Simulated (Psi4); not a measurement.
GeHCl2: geometry relaxation (part 1 of 4)

The run: geometry relaxation of GeHCl2, multiplicity 2. Method and program: TPSSh/def2-SVP, UKS, dispersion D3(BJ) (Psi4 1.11).

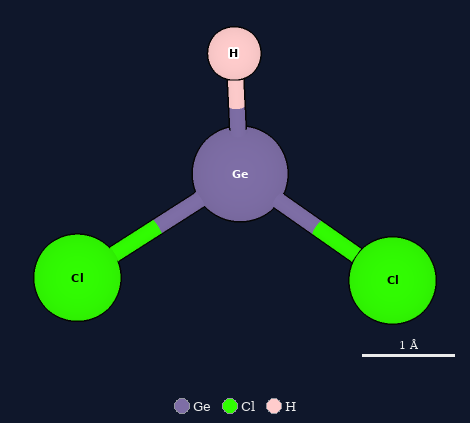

*The input geometry (ball-and-stick view, seen on its broad side). Sticks mark near contacts.*

Bond lengths as drawn: Cl–Ge 2.13 Å and Ge–H 1.52 Å.

**Input file (cl2geh.dat)**
```
memory 1600 MB

molecule {
  0 2
  Ge
  Cl 1 r2
  Cl 1 r3 2 a3
  H 1 r4 2 a4 3 d4

  r2 = 2.126222
  r3 = 2.12623
  a3 = 108.4742
  r4 = 1.524734
  a4 = 110.45307
  d4 = -121.1888
  units angstrom
  symmetry c1
}

set basis def2-SVP
set reference uks
set geom_maxiter 50

optimize('tpssh-d3bj2b')
print_variables()
```

Run on 1 thread of Intel Xeon @ 2.50GHz (Skylake/Cascade Lake), 176 GiB of memory available, shared host.

Command:
```bash
psi4 -n 1 cl2geh.dat cl2geh.out
```

**The program's output**
```
Psi4 1.11 release

gradient() will perform analytic gradient computation.

   => Loading Basis Set <=

    Name: DEF2-SVP
    Role: ORBITAL
    Keyword: BASIS

   => TPSSH-D3(BJ): Empirical Dispersion <=

        s6 =       1.000000
        s8 =       2.238200
        a1 =       0.452900
        a2 =       4.655000

         ---------------------------------------------------------
                                   SCF
                              UKS Reference
                        1 Threads,   1525 MiB Core
         ---------------------------------------------------------

  ==> Geometry <==

    Molecular point group: c1
    Full point group: C1

    Geometry (in Angstrom), charge = 0, multiplicity = 2:

       Center              X                  Y                   Z               Mass
    ------------   -----------------  -----------------  -----------------  -----------------
         GE           0.008502244622    -0.481646888185    -0.346899193396    73.921177761000
         CL           0.008502244622    -0.481646888185     1.779322806604    34.968852682000
         CL           0.008502244622     1.535010909986    -1.020653850506    34.968852682000
         H           -1.213626747030    -1.221468032600    -0.879702321010     1.007825032230

  Running in c1 symmetry.

  Rotational constants: A =      0.28434  B =      0.08042  C =      0.06337 [cm^-1]
  Rotational constants: A =   8524.35556  B =   2410.96381  C =   1899.66515 [MHz]
  Nuclear repulsion =  332.169238285394385

  Charge       = 0
  Multiplicity = 2
  Electrons    = 67
  Nalpha       = 34
  Nbeta        = 33

  ==> Algorithm <==

  SCF Algorithm Type is DF.
  DIIS enabled.
  MOM disabled.
  Fractional occupation disabled.
  Guess Type is SAD.
  Energy threshold   = 1.00e-08
  Density threshold  = 1.00e-08
  Integral threshold = 1.00e-12

  ==> Primary Basis <==

  Basis Set: DEF2-SVP
    Blend: DEF2-SVP
    Number of shells: 31
    Number of basis functions: 73
    Number of Cartesian functions: 78
    Spherical Harmonics?: true
    Max angular momentum: 2

  ==> DFT Potential <==

   => LibXC <=

    Version 7.1.2

   => Composite Functional: TPSSH-D3BJ2B <=

    TPSSh-d3bj2b Hyb-GGA Exchange-Correlation Functional

    Deriv               =              1
    GGA                 =           TRUE
    Meta                =           TRUE

    Exchange Hybrid     =           TRUE
    MP2 Hybrid          =          FALSE

   => Exchange Functionals <=

    0.9000   Tao, Perdew, Staroverov & Scuseria

   => Exact (HF) Exchange <=

    0.1000               HF

   => Correlation Functionals <=

    1.0000   Tao, Perdew, Staroverov & Scuseria

   => LibXC Density Thresholds  <==

    XC_HYB_MGGA_XC_TPSSH:  1.00E-15

   => Molecular Quadrature <=

    Radial Scheme          =       TREUTLER
    Pruning Scheme         =           NONE
    Nuclear Scheme         =       TREUTLER

    Blocking Scheme        =         OCTREE
    BS radius alpha        =              1
    Pruning alpha          =              1
    Radial Points          =             75
    Spherical Points       =            302
    Total Points           =          84862
    Total Blocks           =            705
    Max Points             =            256
    Max Functions          =             71
    Weights Tolerance      =       1.00E-15

   => Loading Basis Set <=

    Name: (DEF2-SVP AUX)
    Role: JKFIT
    Keyword: DF_BASIS_SCF

  ==> Integral Setup <==

  DFHelper Memory: AOs need 0.024 GiB; user supplied 0.791 GiB.
  SCF_SUBTYPE=INCORE selected. In-core MEM_DF algorithm will be used.
  Using in-core AOs.

  ==> MemDFJK: Density-Fitted J/K Matrices <==

    J tasked:                   Yes
    K tasked:                   Yes
    wK tasked:                   No
    Memory [MiB]:               809
    Algorithm:                 Core
    Schwarz Cutoff:           1E-12
    Mask sparsity (%):       3.5654
    Fitting Condition:        1E-10

   => Auxiliary Basis Set <=

  Basis Set: (DEF2-SVP AUX)
    Blend: DEF2-UNIVERSAL-JKFIT
    Number of shells: 142
    Number of basis functions: 540
    Number of Cartesian functions: 701
    Spherical Harmonics?: true
    Max angular momentum: 5

  Cached 100.0% of DFT collocation blocks in 0.327 [GiB].

  Minimum eigenvalue in the overlap matrix is 1.9327088942E-02.
  Reciprocal condition number of the overlap matrix is 5.5955383498E-03.
    Using symmetric orthogonalization.

  ==> Pre-Iterations <==

  SCF Guess: Superposition of Atomic Densities via on-the-fly atomic UHF (no occupation information).

   -------------------------
    Irrep   Nso     Nmo
   -------------------------
     A         73      73
   -------------------------
    Total      73      73
   -------------------------

  ==> Iterations <==

                           Total Energy        Delta E     RMS |[F,P]|

   @DF-UKS iter SAD: -2994.30542789360334   -2.99431e+03   0.00000e+00
   @DF-UKS iter   1: -2996.04560102605137   -1.74017e+00   3.32544e-02 ADIIS/DIIS
   @DF-UKS iter   2: -2992.03756020566880    4.00804e+00   7.81874e-02 ADIIS/DIIS
   @DF-UKS iter   3: -2997.35589037628870   -5.31833e+00   1.08267e-02 ADIIS/DIIS
   @DF-UKS iter   4: -2997.48508467450483   -1.29194e-01   2.37337e-03 ADIIS/DIIS
   @DF-UKS iter   5: -2997.50235609386800   -1.72714e-02   6.64913e-04 ADIIS/DIIS
   @DF-UKS iter   6: -2997.50340824386785   -1.05215e-03   3.79179e-05 DIIS
   @DF-UKS iter   7: -2997.50341365486111   -5.41099e-06   1.58538e-05 DIIS
   @DF-UKS iter   8: -2997.50341464355188   -9.88691e-07   3.38517e-06 DIIS
   @DF-UKS iter   9: -2997.50341468904571   -4.54938e-08   7.90844e-07 DIIS
   @DF-UKS iter  10: -2997.50341469160276   -2.55704e-09   2.45970e-07 DIIS
   @DF-UKS iter  11: -2997.50341469189470   -2.91948e-10   8.11218e-08 DIIS
   @DF-UKS iter  12: -2997.50341469193108   -3.63798e-11   2.36519e-08 DIIS
   @DF-UKS iter  13: -2997.50341469193381   -2.72848e-12   7.34459e-09 DIIS
  Energy and wave function converged.

  ==> Post-Iterations <==

   Electrons on quadrature grid:
      Nalpha   =   33.9999930883 ; deviation = -6.912e-06
      Nbeta    =   32.9999945656 ; deviation = -5.434e-06
      Ntotal   =   66.9999876539 ; deviation = -1.235e-05

   @Spin Contamination Metric:   2.357262774E-03
   @S^2 Expected:                7.500000000E-01
   @S^2 Observed:                7.523572628E-01
   @S   Expected:                5.000000000E-01
   @S   Observed:                5.000000000E-01

    Orbital Energies [Eh]
    ---------------------

    Alpha Occupied:

       1A   -398.483583     2A   -101.360268     3A   -101.360220
       4A    -49.622887     5A    -44.128475     6A    -44.128032
       7A    -44.126848     8A     -9.387417     9A     -9.387395
      10A     -7.141156    11A     -7.141155    12A     -7.134198
      13A     -7.134192    14A     -7.133235    15A     -7.133234
      16A     -6.209888    17A     -4.379298    18A     -4.379208
      19A     -4.374594    20A     -1.215625    21A     -1.213876
      22A     -1.210335    23A     -1.209984    24A     -1.209292
      25A     -0.822549    26A     -0.798358    27A     -0.541051
      28A     -0.400685    29A     -0.395323    30A     -0.352716
      31A     -0.323003    32A     -0.322134    33A     -0.312151
      34A     -0.225944

    Alpha Virtual:

      35A     -0.025553    36A     -0.009223    37A      0.042755
      38A      0.127263    39A      0.259606    40A      0.262855
      41A      0.290595    42A      0.304935    43A      0.322381
      44A      0.371349    45A      0.439819    46A      0.481556
      47A      0.571822    48A      0.624193    49A      0.685976
      50A      0.734161    51A      0.746178    52A      0.747350
      53A      0.748666    54A      0.755560    55A      0.792410
      56A      0.797322    57A      0.806890    58A      0.920521
      59A      0.924815    60A      0.939496    61A      0.950449
      62A      0.989586    63A      1.043311    64A      1.274111
      65A      1.288569    66A      1.556003    67A      1.592066
      68A      1.857746    69A      2.365679    70A      2.369340
      71A      2.392174    72A      2.494626    73A      2.591670

    Beta Occupied:

       1A   -398.482334     2A   -101.359407     3A   -101.359359
       4A    -49.622480     5A    -44.127624     6A    -44.127447
       7A    -44.126069     8A     -9.386653     9A     -9.386631
      10A     -7.139667    11A     -7.139667    12A     -7.132863
      13A     -7.132857    14A     -7.132614    15A     -7.132603
      16A     -6.208019    17A     -4.378288    18A     -4.376219
      19A     -4.372736    20A     -1.213205    21A     -1.211352
      22A     -1.207103    23A     -1.206501    24A     -1.205438
      25A     -0.816850    26A     -0.793191    27A     -0.522757
      28A     -0.388322    29A     -0.387831    30A     -0.340306
      31A     -0.317477    32A     -0.316353    33A     -0.310459

    Beta Virtual:

      34A     -0.143677    35A     -0.015587    36A      0.008233
      37A      0.066966    38A      0.135605    39A      0.266883
      40A      0.269426    41A      0.308154    42A      0.326586
      43A      0.340320    44A      0.403704    45A      0.462274
      46A      0.491662    47A      0.577218    48A      0.635264
      49A      0.698714    50A      0.738478    51A      0.750313
      52A      0.754444    53A      0.754882    54A      0.759032
      55A      0.801441    56A      0.807047    57A      0.812435
      58A      0.930157    59A      0.936888    60A      0.950473
      61A      0.952909    62A      0.997737    63A      1.050352
      64A      1.282297    65A      1.294847    66A      1.585757
      67A      1.618803    68A      1.874954    69A      2.378685
      70A      2.384170    71A      2.402079    72A      2.503232
      73A      2.605872

    Final Occupation by Irrep:
              A
    DOCC [    33 ]
    SOCC [     1 ]
    NA   [    34 ]
    NB   [    33 ]

  @DF-UKS Final Energy: -2997.50341469193381

   => Energetics <=

    Nuclear Repulsion Energy =            332.1692382853943855
    One-Electron Energy =               -4827.0301452225139656
    Two-Electron Energy =                1620.0355021703926468
    DFT Exchange-Correlation Energy =    -122.6733374136159256
    Empirical Dispersion Energy =          -0.0046725115906383
    VV10 Nonlocal Energy =                  0.0000000000000000
    Total Energy =                      -2997.5034146919338127

  UHF NO Occupations:
  HONO-2 :   32  A 1.9998426
  HONO-1 :   33  A 1.9992243
  HONO-0 :   34  A 1.0000000
  LUNO+0 :   35  A 0.0007757
  LUNO+1 :   36  A 0.0001574
  LUNO+2 :   37  A 0.0000840
  LUNO+3 :   38  A 0.0000681

Computation Completed

Properties will be evaluated at   0.000000,   0.000000,   0.000000 [a0]

Properties computed using the SCF density matrix

 Multipole Moments:

 ------------------------------------------------------------------------------------
     Multipole            Electronic (a.u.)      Nuclear  (a.u.)        Total (a.u.)
 ------------------------------------------------------------------------------------

 L = 1.  Multiply by 2.5417464519 to convert [e a0] to [Debye]
 Dipole X            :          1.1500468           -1.2330059           -0.0829590
 Dipole Y            :         -2.8990863            2.4056590           -0.4934273
 Dipole Z            :         -2.0880664            1.7326818           -0.3553846
 Magnitude           :                                                    0.6137189

 ------------------------------------------------------------------------------------

	total time  =         17 seconds =       0.28 minutes

         ------------------------------------------------------------
                                   SCF GRAD
         ------------------------------------------------------------

  ==> Geometry <==

    Molecular point group: c1
    Full point group: C1

    Geometry (in Angstrom), charge = 0, multiplicity = 2:

       Center              X                  Y                   Z               Mass
    ------------   -----------------  -----------------  -----------------  -----------------
         GE           0.008502244622    -0.481646888185    -0.346899193396    73.921177761000
         CL           0.008502244622    -0.481646888185     1.779322806604    34.968852682000
         CL           0.008502244622     1.535010909986    -1.020653850506    34.968852682000
         H           -1.213626747030    -1.221468032600    -0.879702321010     1.007825032230

  Nuclear repulsion =  332.169238285394385

  ==> Basis Set <==

  Basis Set: DEF2-SVP
    Blend: DEF2-SVP
    Number of shells: 31
    Number of basis functions: 73
    Number of Cartesian functions: 78
    Spherical Harmonics?: true
    Max angular momentum: 2

  ==> DFJKGrad: Density-Fitted SCF Gradients <==

    Gradient:                    1
    J tasked:                  Yes
    K tasked:                  Yes
    wK tasked:                  No
    Integrals threads:           1
    Memory [MiB]:             1144
    Schwarz Cutoff:          1E-12
    Fitting Condition:       1E-10

   => Auxiliary Basis Set <=

  Basis Set: (DEF2-SVP AUX)
    Blend: DEF2-UNIVERSAL-JKFIT
    Number of shells: 142
    Number of basis functions: 540
    Number of Cartesian functions: 701
    Spherical Harmonics?: true
    Max angular momentum: 5

   => Molecular Quadrature <=

    Radial Scheme          =       TREUTLER
    Pruning Scheme         =           NONE
    Nuclear Scheme         =       TREUTLER

    Blocking Scheme        =         OCTREE
    BS radius alpha        =              1
    Pruning alpha          =              1
    Radial Points          =             75
    Spherical Points       =            302
    Total Points           =          84862
    Total Blocks           =            705
    Max Points             =            256
    Max Functions          =             71
    Weights Tolerance      =       1.00E-15

  -Total Gradient:
     Atom            X                  Y                   Z
    ------   -----------------  -----------------  -----------------
       1       -0.015979129047     0.012301098475     0.008861441918
       2        0.002331200541     0.000212673371    -0.015393349940
       3        0.002332066139    -0.014529564757     0.005078901068
       4        0.010911509984     0.002427228624     0.001749306358

	total time  =          2 seconds =       0.03 minutes

    			-----------------------------------------

    			 OPTKING 3.0: for geometry optimizations

    			        with contributions from

    			-----------------------------------------

	                            ===> Fragment 1 <==

	 Z (Atomic Numbers)          Masses                          Geom
	      32.000000            73.921178          0.01606691 -0.91018071 -0.65554447
	      17.000000            34.968853          0.01606691 -0.91018071  3.36243279
	      17.000000            34.968853          0.01606691  2.90075022 -1.92875625
	       1.000000             1.007825         -2.29342217 -2.30824005 -1.66239646

	 - Coordinate -           - BOHR/RAD -       - ANG/DEG -
	 R(1,2)           =         4.017977           2.126222
	 R(1,3)           =         4.017992           2.126230
	 R(1,4)           =         2.881330           1.524734
	 B(2,1,3)         =         1.893232         108.474200
	 B(2,1,4)         =         1.927770         110.453070
	 B(3,1,4)         =         1.927811         110.455437
	 O(2,1,3,4)       =         0.946531          54.232238
	 O(3,1,2,4)       =        -0.946510         -54.231013
	 O(4,1,2,3)       =         0.929859          53.277018

	        --- Internal Coordinate Step in ANG or DEG, aJ/ANG or AJ/DEG ---
	-------------------------------------------------------------------------------
	           Coordinate      Previous         Force          Change          New
	           ----------      --------        ------          ------        ------
	               R(1,2)       2.12622        0.12760        0.03452       2.16074
	               R(1,3)       2.12623        0.12757        0.03451       2.16074
	               R(1,4)       1.52473        0.08638        0.03430       1.55904
	             B(2,1,3)     108.47420        0.00015       -0.07627     108.39793
	             B(2,1,4)     110.45307       -0.00022       -2.06957     108.38350
	             B(3,1,4)     110.45544       -0.00022       -2.07085     108.38459
	           O(2,1,3,4)      54.23224        0.00020        3.13540      57.36764
	           O(3,1,2,4)     -54.23101       -0.00020       -3.13606     -57.36707
	           O(4,1,2,3)      53.27702        0.00037        4.09754      57.37456
	-------------------------------------------------------------------------------

	                                 ==> Convergence Check <==

	Measures of convergence in internal coordinates in au.

	Criteria marked as inactive (o), active & met (*), and active & unmet ( ).

	----------------------------------------------------------------------------------------------~
	   Step    Total Energy     Delta E     Max Force     RMS Force      Max Disp      RMS Disp   ~
	----------------------------------------------------------------------------------------------~
	  Convergence Criteria     1.00e-06 *    3.00e-04 *             o    1.20e-03 *             o~
	----------------------------------------------------------------------------------------------~
	     1   -2997.50341469   -3.00e+03      1.55e-02      8.48e-03 o    7.15e-02      5.42e-02 o  ~
	----------------------------------------------------------------------------------------------

Next Geometry in Ang
	Fragment 1 (Ang)

	   Ge   0.0471829051  -0.4942654269  -0.3559831882
	   Cl  -0.0013365481  -0.4935789297   1.8042149482
	   Cl  -0.0013445567   1.5548263206  -1.0398591515
	    H  -1.2326218134  -1.2167328630  -0.8763051667

    Structure for next step:
    Molecular point group: c1
    Full point group: C1

    Geometry (in Angstrom), charge = 0, multiplicity = 2:

    GE
    CL            1          r2
    CL            1          r3      2          a3
    H             1          r4      2          a4      3          d4
```

Time and hardware: the Psi4 run behind this (4 atoms in its input) took 61 s (wall time) on one thread of Intel Xeon Platinum 8259CL (Skylake/Cascade Lake). The machine was shared, so the time is rough.
